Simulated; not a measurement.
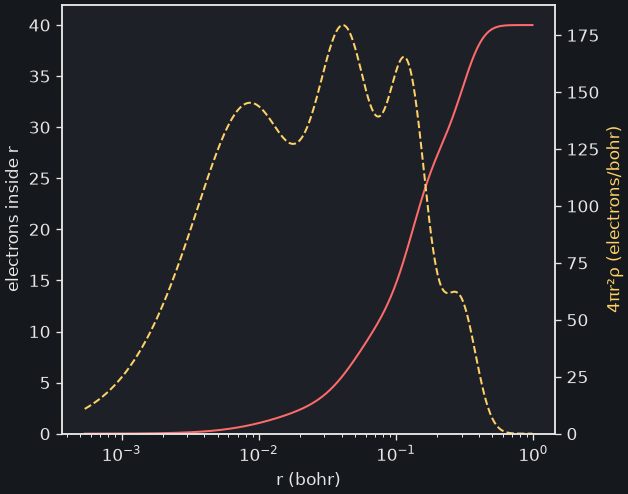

Np⁵³⁺ (Z = 93, 40 electrons); electrons: [Kr] 4d4 (open shells shared over both j by 2j + 1). All numbers are computed, not measured: Dirac Kohn-Sham, PBE, spin-unpolarised, spherical densities, point nucleus (the in-house radial solver).

The plot shows the number of electrons inside radius r (solid) and the radial density 4πr²ρ (dashed).

**Read the plot.**

The count levels off at 40 electrons. Half of them lie within 0.132 bohr, 90 % within 0.346 bohr and 99 % within 0.500 bohr. The radial density has minima at 0.0178, 0.0743 and 0.239 bohr, where the count stands at 2.1, 10.9 and 29.8; these part the shells that the density resolves.

Timing: the run behind this took 0.12 s on one thread (processor not recorded).
